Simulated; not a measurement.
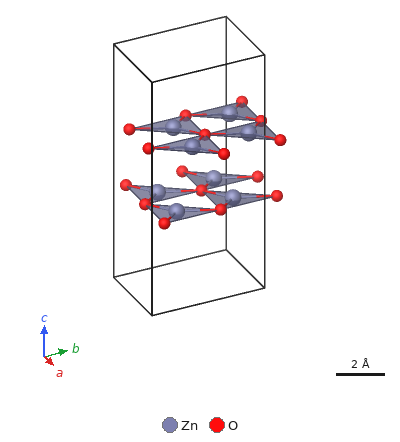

*The starting structure (polyhedral view of the 2 × 2 repeat of the cell, with the vacuum cut short, seen slightly off an axis; polyhedra are completed across the faces of the cell). An atom can appear more than once, as a periodic image.*

# Geometry relaxation of ZnO (part 1 of 2)

ZnO (slab, 4 atoms in the cell), computed with DFT PBE+D3(BJ), scalar-relativistic, plane waves, PAW, PAW set soft_1, no spin polarisation.

The input holds or restrains some coordinates. Forces given for the steps count only the free coordinates.

**The input**
```yaml
crystal:
  lattice:
    - [3.2718507662, 0.0, 0.0]
    - [-1.6359253831, 2.8335058809, 0.0]
    - [0.0, 0.0, 17.5]
  atoms:
    - { symbol: Zn, position: [0.3333333333, 0.6666666667, 0.2571428571] }
    - { symbol: O, position: [0.6666666667, 0.3333333333, 0.2543775753] }
    - { symbol: Zn, position: [0.6666666667, 0.8333333333, 0.4260287616] }
    - { symbol: O, position: [0.3333333333, 1.1666666667, 0.428794498] }
basis:
  ecutwfc: 420
kpoints:
  mp_grid: { grid: [9, 9, 1] }
hamiltonian:
  xc: pbe
  pseudopotentials: { kind: paw, paw: { folder: soft_1 } }
  dispersion: d3bj
scf:
  occupations: { method: gaussian, width: 0.05 }
output:
  forces: true
  eigenvalues: true
relax:
  adjacent_minimum: "off"
  f_tol: 0.003
  max_steps: 20
  constraints: [{ site: 0 }, { sites: [1, 2, 3], fix: xy }]
efield:
  axis: 3
  dipole_correction: true
  ramp_width: 0.04
```

Launched with:
```bash
dft run input.yaml --threads 1 --pin off --max-ram 3072MiB --backend cpu --events-out ev --progress --plain --runs-dir out
```

**Output**
```
Engine: dft, aarch64-unknown-linux-gnu
Pseudopotentials: kind: paw
Pseudopotential: Zn, paw, valence charge 12, recommended cutoff 420 eV (normal), [file]
Pseudopotential: O, paw, valence charge 6, recommended cutoff 420 eV (normal), [file]
Functional definition: PBE
  parameter kappa = 0.804
  parameter beta = 0.06672455060314922
  exchange = pbe_x(kappa = kappa, mu = beta*pi^2/3)
  correlation = pbe_c(beta = beta)
Crystal: 4 atoms, lattice volume = 162.239 Å³
Basis set: ecut = 420 eV, 3227 PW (Γ), exchange–correlation on 48×48×240 points (8 copies of the dense FFT grid, shifted against one another)
Bands: 22, of which v1, the nominal top of the filled ones, is band 18 counted from 1 (17 counted from 0)
Symmetry: 2 space group operations
k-points: 25 of 81 (time reversal used)
Non-local potential: Zn, projectors of the file, l = 0: 2, l = 1: 2, l = 2: 3, l = 3: 1
Non-local potential: O, projectors of the file, l = 0: 2, l = 1: 2, l = 2: 1
PAW form: soft (Blöchl's): semilocal exchange-correlation on the pseudo side does not see the compensation charge
PAW one-centre angular grid: Zn, 590 points (default); XC on 64 Gauss nodes
PAW one-centre angular grid: O, 110 points (default); XC on 64 Gauss nodes
Initial density: superposition of atomic densities (neutral atoms: chi_scale 0, normalization atom)
Initial wavefunctions: pseudopotential atomic-orbital guess
Functional: x = pbe(κ = 0.804, μ = 0.2195149727645171), c = pbe(β = 0.06672455060314922)
SCF iter   1: F=—  HF=-7777.322832 eV  |F-HF|=—  |Δ(HF+E_count)|=         —  Δρ=8.91e-2  dr2=1.46e1  ethr=3.10e-3  p=0.000 e·Å  D=4.82e-7 V/Å  ΔV_dip=-0.00 eV  dr2_dipole=6.34e-10  V_vac-E_F(+/−)=6.97/6.97 eV  ⟨swp⟩=6.5  Hψ=3074  notcnv=0
efield: sawtooth ramp at fractional position 0.8216 (placed from the atoms, in the widest stretch of the axis that holds none; the zero of the levels goes with the place), width 0.0400; the density the first Hamiltonian is built on has a dipole p = 0.000 e·Å; the dipole correction subtracts the counter field D = 4.82e-7 V/Å, which shifts the + side's vacuum level by -0.00 eV against the − side's; the planar-averaged density in the ramp window peaks in size at 9.2e-6 e/Å³
preconditioner: auto → none  [insulator: Δε(μ)=2.083 eV  Ē_g=11.599 eV  σ=0.050 eV  W_gap=1.00  n_scr=10 (ndim 8)  ℏωp=17.5 eV  f_vac=0.620  D(μ)=0.00/eV (n_scr^D=0)  ε∞_Penn≈3.3]
SCF iter   2: F=—  HF=-7775.220519 eV  |F-HF|=—  |Δ(HF+E_count)|=    2.10e0  Δρ=8.54e-2  dr2=8.02e0  ethr=3.10e-3  p=0.000 e·Å  D=1.93e-5 V/Å  ΔV_dip=-0.00 eV  dr2_dipole=4.07e-9  V_vac-E_F(+/−)=3.96/3.96 eV  ⟨swp⟩=4.1  Hψ=1740  notcnv=0
SCF iter   3: F=—  HF=-7773.343800 eV  |F-HF|=—  |Δ(HF+E_count)|=    1.88e0  Δρ=1.28e-2  dr2=2.02e-1  ethr=3.10e-3  p=-0.000 e·Å  D=-4.36e-6 V/Å  ΔV_dip=0.00 eV  dr2_dipole=1.68e-11  V_vac-E_F(+/−)=5.19/5.19 eV  ⟨swp⟩=3.0  Hψ=1382  notcnv=0
SCF iter   4: F=—  HF=-7773.331859 eV  |F-HF|=—  |Δ(HF+E_count)|=   1.19e-2  Δρ=1.01e-2  dr2=1.09e-1  ethr=5.62e-4  p=0.000 e·Å  D=1.25e-5 V/Å  ΔV_dip=-0.00 eV  dr2_dipole=8.96e-10  V_vac-E_F(+/−)=4.57/4.57 eV  ⟨swp⟩=3.0  Hψ=1298  notcnv=0
SCF iter   5: F=—  HF=-7773.296533 eV  |F-HF|=—  |Δ(HF+E_count)|=   3.53e-2  Δρ=2.83e-3  dr2=1.82e-2  ethr=3.03e-4  p=-0.000 e·Å  D=-1.63e-6 V/Å  ΔV_dip=0.00 eV  dr2_dipole=5.25e-13  V_vac-E_F(+/−)=4.59/4.59 eV  ⟨swp⟩=2.3  Hψ=1044  notcnv=0
SCF iter   6: F=—  HF=-7773.291522 eV  |F-HF|=—  |Δ(HF+E_count)|=   5.01e-3  Δρ=7.79e-4  dr2=1.02e-3  ethr=5.06e-5  p=-0.000 e·Å  D=-9.91e-7 V/Å  ΔV_dip=0.00 eV  dr2_dipole=6.75e-12  V_vac-E_F(+/−)=4.78/4.78 eV  ⟨swp⟩=2.4  Hψ=1033  notcnv=0
SCF iter   7: F=—  HF=-7773.291428 eV  |F-HF|=—  |Δ(HF+E_count)|=   9.45e-5  Δρ=2.00e-4  dr2=1.67e-4  ethr=2.83e-6  p=-0.000 e·Å  D=-3.20e-6 V/Å  ΔV_dip=0.00 eV  dr2_dipole=1.11e-12  V_vac-E_F(+/−)=4.73/4.73 eV  ⟨swp⟩=2.4  Hψ=910  notcnv=0
SCF iter   8: F=—  HF=-7773.291380 eV  |F-HF|=—  |Δ(HF+E_count)|=   4.76e-5  Δρ=8.80e-5  dr2=1.85e-5  ethr=4.63e-7  p=-0.000 e·Å  D=-2.75e-6 V/Å  ΔV_dip=0.00 eV  dr2_dipole=4.05e-13  V_vac-E_F(+/−)=4.74/4.74 eV  ⟨swp⟩=2.8  Hψ=928  notcnv=0
SCF iter   9: F=—  HF=-7773.291375 eV  |F-HF|=—  |Δ(HF+E_count)|=   4.56e-6  Δρ=1.01e-5  dr2=2.74e-7  ethr=5.13e-8  p=-0.000 e·Å  D=-1.95e-6 V/Å  ΔV_dip=0.00 eV  dr2_dipole=3.63e-12  V_vac-E_F(+/−)=4.74/4.74 eV  ⟨swp⟩=2.6  Hψ=894  notcnv=0
SCF iter  10: F=-7773.291375 eV  HF=-7773.291375 eV  |F-HF|=7.33e-10  |Δ(HF+E_count)|=   3.99e-8  Δρ=1.14e-6  dr2=1.43e-9  ethr=6.25e-10  p=-0.000 e·Å  D=-4.61e-6 V/Å  ΔV_dip=0.00 eV  dr2_dipole=4.54e-11  V_vac-E_F(+/−)=4.74/4.74 eV  ⟨swp⟩=6.7  Hψ=2807  notcnv=0
SCF 1 converged in 10 iterations: F = -7773.291375 eV  dr2 = 1.43e-9
  greatest PAW one-centre occupation: 0.988 electrons in one spin orbital (limit 2), on the Zn atom at site 2 (counted from 0), in its partial waves of l = 2
relax step   1: F+E_penalty+E_count = -7773.29137536 eV  Δ(F+E_penalty+E_count) = +0.000e0 eV  max|allowed force component| = 5.486e-2 eV/Å  Δτ_max = 0.0000 Å  (10 SCF iters, dr2 threshold 2.25e-7 eV, accepted)
Initial density: handed on by an earlier stage of this run
Initial wavefunctions: those handed on with the density
iter 1 solved again at ethr=3.50e-4 eV; its pass at ethr=3.10e-3 eV (dr2=1.26e-1 eV) is discarded
SCF iter   1: F=—  HF=-7773.327285 eV  |F-HF|=—  |Δ(HF+E_count)|=         —  Δρ=9.16e-3  dr2=1.26e-1  ethr=3.50e-4  p=-0.000 e·Å  D=-5.10e-6 V/Å  ΔV_dip=0.00 eV  dr2_dipole=1.69e-3  V_vac-E_F(+/−)=4.72/4.72 eV  ⟨swp⟩=1.0  Hψ=3075  notcnv=0
efield: sawtooth ramp at fractional position 0.8216 (handed on by an earlier solve), width 0.0400; the density the first Hamiltonian is built on has a dipole p = -0.000 e·Å; the dipole correction subtracts the counter field D = -5.10e-6 V/Å, which shifts the + side's vacuum level by +0.00 eV against the − side's; the planar-averaged density in the ramp window peaks in size at 1.1e-6 e/Å³
preconditioner: auto → none  [insulator: Δε(μ)=1.215 eV  Ē_g=11.140 eV  σ=0.050 eV  W_gap=1.00  n_scr=10 (ndim 8)  ℏωp=17.5 eV  f_vac=0.624  D(μ)=0.00/eV (n_scr^D=0)  ε∞_Penn≈3.5]
SCF iter   2: F=—  HF=-7773.303594 eV  |F-HF|=—  |Δ(HF+E_count)|=   2.37e-2  Δρ=4.04e-3  dr2=2.77e-2  ethr=3.50e-4  p=-0.028 e·Å  D=-3.07e-2 V/Å  ΔV_dip=0.54 eV  dr2_dipole=3.53e-3  V_vac-E_F(+/−)=5.16/4.62 eV  ⟨swp⟩=3.2  Hψ=1368  notcnv=0
SCF iter   3: F=—  HF=-7773.298997 eV  |F-HF|=—  |Δ(HF+E_count)|=   4.60e-3  Δρ=2.72e-3  dr2=6.43e-3  ethr=7.70e-5  p=0.004 e·Å  D=4.20e-3 V/Å  ΔV_dip=-0.07 eV  dr2_dipole=2.36e-4  V_vac-E_F(+/−)=4.74/4.81 eV  ⟨swp⟩=3.7  Hψ=1267  notcnv=0
SCF iter   4: F=—  HF=-7773.299882 eV  |F-HF|=—  |Δ(HF+E_count)|=   8.85e-4  Δρ=1.69e-3  dr2=4.30e-3  ethr=1.79e-5  p=-0.004 e·Å  D=-4.29e-3 V/Å  ΔV_dip=0.08 eV  dr2_dipole=2.53e-4  V_vac-E_F(+/−)=4.76/4.68 eV  ⟨swp⟩=2.8  Hψ=1267  notcnv=0
SCF iter   5: F=—  HF=-7773.299049 eV  |F-HF|=—  |Δ(HF+E_count)|=   8.34e-4  Δρ=4.05e-4  dr2=1.26e-4  ethr=1.19e-5  p=0.002 e·Å  D=1.96e-3 V/Å  ΔV_dip=-0.03 eV  dr2_dipole=5.23e-6  V_vac-E_F(+/−)=4.73/4.77 eV  ⟨swp⟩=2.6  Hψ=913  notcnv=0
SCF iter   6: F=—  HF=-7773.299033 eV  |F-HF|=—  |Δ(HF+E_count)|=   1.53e-5  Δρ=1.44e-4  dr2=2.55e-5  ethr=3.49e-7  p=0.003 e·Å  D=3.38e-3 V/Å  ΔV_dip=-0.06 eV  dr2_dipole=3.89e-7  V_vac-E_F(+/−)=4.73/4.79 eV  ⟨swp⟩=2.3  Hψ=1037  notcnv=0
SCF iter   7: F=—  HF=-7773.299029 eV  |F-HF|=—  |Δ(HF+E_count)|=   3.93e-6  Δρ=2.56e-5  dr2=6.50e-7  ethr=7.09e-8  p=0.003 e·Å  D=3.07e-3 V/Å  ΔV_dip=-0.05 eV  dr2_dipole=3.55e-9  V_vac-E_F(+/−)=4.73/4.78 eV  ⟨swp⟩=2.0  Hψ=953  notcnv=0
SCF iter   8: F=—  HF=-7773.299030 eV  |F-HF|=—  |Δ(HF+E_count)|=   3.81e-7  Δρ=1.77e-5  dr2=3.71e-7  ethr=5.23e-10  p=0.003 e·Å  D=2.95e-3 V/Å  ΔV_dip=-0.05 eV  dr2_dipole=1.31e-8  V_vac-E_F(+/−)=4.73/4.78 eV  ⟨swp⟩=7.7  Hψ=2911  notcnv=0
SCF iter   9: F=-7773.299030 eV  HF=-7773.299030 eV  |F-HF|=5.93e-9  |Δ(HF+E_count)|=   9.19e-8  Δρ=2.85e-6  dr2=1.51e-8  ethr=5.23e-10  p=0.003 e·Å  D=3.00e-3 V/Å  ΔV_dip=-0.05 eV  dr2_dipole=6.95e-12  V_vac-E_F(+/−)=4.73/4.78 eV  ⟨swp⟩=3.0  Hψ=2478  notcnv=0
SCF 2 converged in 9 iterations: F = -7773.299030 eV  dr2 = 1.51e-8
  greatest PAW one-centre occupation: 0.988 electrons in one spin orbital (limit 2), on the Zn atom at site 0 (counted from 0), in its partial waves of l = 2
relax step   2: F+E_penalty+E_count = -7773.29902960 eV  Δ(F+E_penalty+E_count) = -7.654e-3 eV  max|allowed force component| = 6.629e-2 eV/Å  Δτ_max = 0.1949 Å  (9 SCF iters, dr2 threshold 1.88e-7 eV, accepted)
SCF iter   1: F=—  HF=-7773.301242 eV  |F-HF|=—  |Δ(HF+E_count)|=         —  Δρ=1.07e-3  dr2=3.35e-3  ethr=3.20e-5  p=0.003 e·Å  D=3.00e-3 V/Å  ΔV_dip=-0.05 eV  dr2_dipole=1.05e-4  V_vac-E_F(+/−)=4.73/4.78 eV  ⟨swp⟩=3.0  Hψ=1599  notcnv=0
efield: sawtooth ramp at fractional position 0.8216 (handed on by an earlier solve), width 0.0400; the density the first Hamiltonian is built on has a dipole p = 0.003 e·Å; the dipole correction subtracts the counter field D = 3.00e-3 V/Å, which shifts the + side's vacuum level by -0.05 eV against the − side's; the planar-averaged density in the ramp window peaks in size at 6.9e-7 e/Å³
preconditioner: auto → none  [insulator: Δε(μ)=1.170 eV  Ē_g=11.121 eV  σ=0.050 eV  W_gap=1.00  n_scr=10 (ndim 8)  ℏωp=17.5 eV  f_vac=0.627  D(μ)=0.00/eV (n_scr^D=0)  ε∞_Penn≈3.5]
SCF iter   2: F=—  HF=-7773.300342 eV  |F-HF|=—  |Δ(HF+E_count)|=   9.00e-4  Δρ=4.73e-4  dr2=6.69e-4  ethr=9.30e-6  p=-0.004 e·Å  D=-4.64e-3 V/Å  ΔV_dip=0.08 eV  dr2_dipole=7.83e-5  V_vac-E_F(+/−)=4.70/4.62 eV  ⟨swp⟩=2.1  Hψ=1206  notcnv=0
SCF iter   3: F=—  HF=-7773.300151 eV  |F-HF|=—  |Δ(HF+E_count)|=   1.91e-4  Δρ=2.88e-4  dr2=6.51e-5  ethr=1.86e-6  p=0.000 e·Å  D=5.75e-6 V/Å  ΔV_dip=-0.00 eV  dr2_dipole=1.48e-6  V_vac-E_F(+/−)=4.70/4.70 eV  ⟨swp⟩=2.0  Hψ=905  notcnv=0
SCF iter   4: F=—  HF=-7773.300099 eV  |F-HF|=—  |Δ(HF+E_count)|=   5.19e-5  Δρ=1.56e-4  dr2=3.96e-5  ethr=1.81e-7  p=-0.001 e·Å  D=-9.33e-4 V/Å  ΔV_dip=0.02 eV  dr2_dipole=4.35e-6  V_vac-E_F(+/−)=4.70/4.69 eV  ⟨swp⟩=2.0  Hψ=988  notcnv=0
SCF iter   5: F=—  HF=-7773.300089 eV  |F-HF|=—  |Δ(HF+E_count)|=   9.27e-6  Δρ=4.65e-5  dr2=9.18e-7  ethr=1.10e-7  p=-0.000 e·Å  D=-9.99e-5 V/Å  ΔV_dip=0.00 eV  dr2_dipole=8.19e-9  V_vac-E_F(+/−)=4.69/4.69 eV  ⟨swp⟩=2.7  Hψ=914  notcnv=0
SCF iter   6: F=—  HF=-7773.300090 eV  |F-HF|=—  |Δ(HF+E_count)|=   2.57e-7  Δρ=1.90e-5  dr2=3.60e-7  ethr=7.63e-10  p=0.000 e·Å  D=5.21e-6 V/Å  ΔV_dip=-0.00 eV  dr2_dipole=3.15e-9  V_vac-E_F(+/−)=4.69/4.69 eV  ⟨swp⟩=8.7  Hψ=2845  notcnv=0
SCF iter   7: F=-7773.300090 eV  HF=-7773.300090 eV  |F-HF|=1.36e-9  |Δ(HF+E_count)|=   3.36e-8  Δρ=3.51e-6  dr2=1.01e-8  ethr=7.63e-10  p=-0.000 e·Å  D=-1.55e-5 V/Å  ΔV_dip=0.00 eV  dr2_dipole=6.35e-11  V_vac-E_F(+/−)=4.69/4.69 eV  ⟨swp⟩=5.8  Hψ=2379  notcnv=0
SCF 3 converged in 7 iterations: F = -7773.300090 eV  dr2 = 1.01e-8
relax step   3: F+E_penalty+E_count = -7773.30008964 eV  Δ(F+E_penalty+E_count) = -1.060e-3 eV  max|allowed force component| = 1.610e-3 eV/Å  Δτ_max = 0.0231 Å  (7 SCF iters, dr2 threshold 2.75e-7 eV, accepted)
iter 1 solved again at ethr=2.92e-11 eV; its pass at ethr=3.10e-3 eV (dr2=1.05e-8 eV) is discarded
```

The PBE+D3(BJ) relaxation behind this (4 atoms in its input) took 29 s of wall time on one thread of Arm Neoverse V2, with a peak memory of 0.38 GiB. The host was shared, and the program was a development build.
